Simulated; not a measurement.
# Layer-resolved density of states of WGe₂As₄ monolayer

The density of states of WGe₂As₄ monolayer, projected onto the atoms of each layer (PBEsol-D3(BJ), 12 × 12 k-points in the plane). Symbols along the top name the layers, the dashed line is the valence edge. The brightest or darkest 1 % of values share one colour.

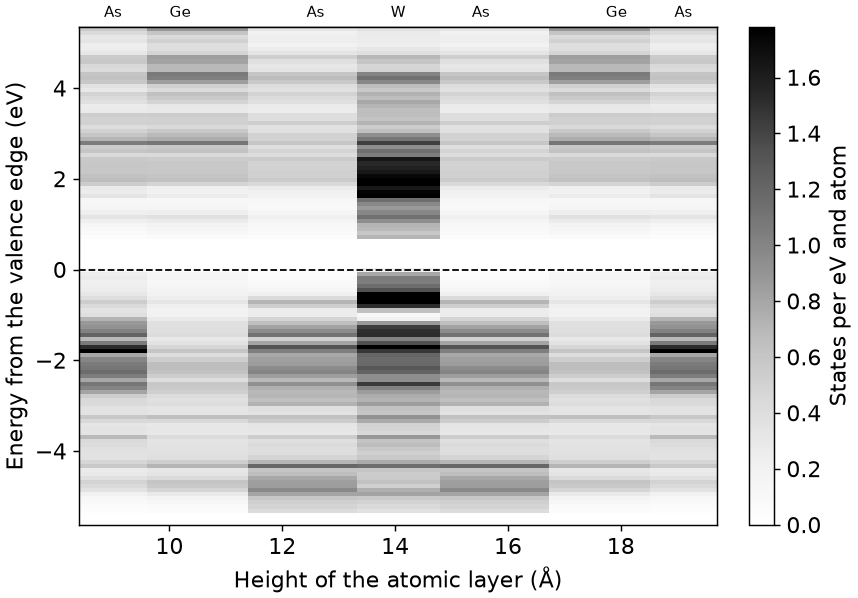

On this mesh of k-points the gap is 0.65 eV, and no layer has states in it. In the top 1 eV of the valence band the W layer at 14.1 Å has the most states per atom (1.26 per eV), in the lowest 1 eV of the conduction band the W layer at 14.1 Å (0.91). Spin–orbit coupling is left out. Whether such a sheet can be made isn't tested here.

Unless a measurement is named, the values are calculated.

The run (SCF, bands and DOS, PBEsol-D3(BJ), Ge2As4W, 7 atoms, k-mesh 12×12×1, cutoff 420 eV) took 41 s on 4 threads of Intel Xeon Platinum 8488C (Sapphire Rapids), shared host.
